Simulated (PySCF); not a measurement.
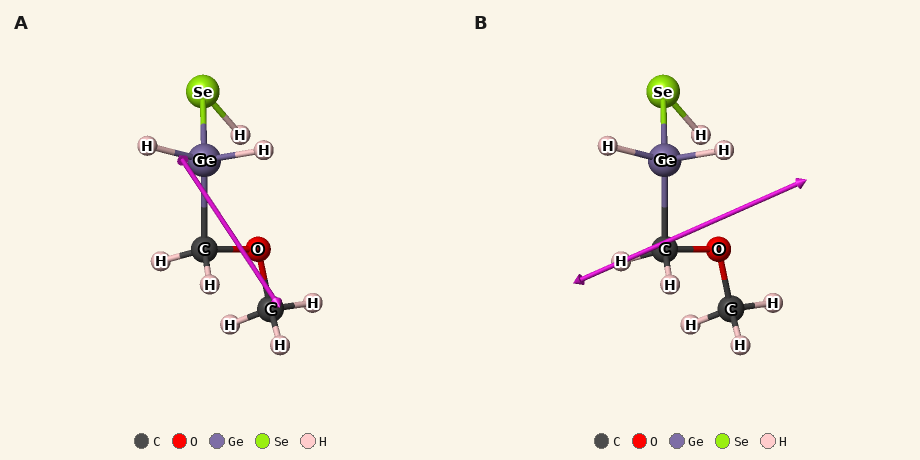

The double arrows show the directions of two transition dipoles from the ground state (lengths mean nothing). The computed structure is the end point of a GFN2-xTB optimisation. No frequency run is at hand to confirm it as a minimum. Properties computed with TDDFT CAM-B3LYP/def2-SVPD, vertical, gas phase, core orbitals frozen in the response (PySCF 2.14.0).

> One belongs to singlet state 2 and one to singlet state 7. Which is which?

A: state 7, 7.33 eV (169 nm), oscillator strength 0.075, of mixed character, with the largest part HOMO → LUMO+6 (weight 0.32).
B: state 2, 5.63 eV (220 nm), oscillator strength 0.026, of mixed character, with the largest part HOMO → LUMO+1 (weight 0.44).

The geometry is semi-empirical. Around Ge, Se such bond lengths and angles can be off by a tenth of an ångström or more and by several degrees, and values that hang on the shape move with them.

Cost: the TDDFT CAM-B3LYP/def2-SVPD run behind this (13 atoms in its input) took 76 s of wall time on one thread of Arm Neoverse N1, with a peak memory of 0.94 GiB. The host was shared, so the time is rough.
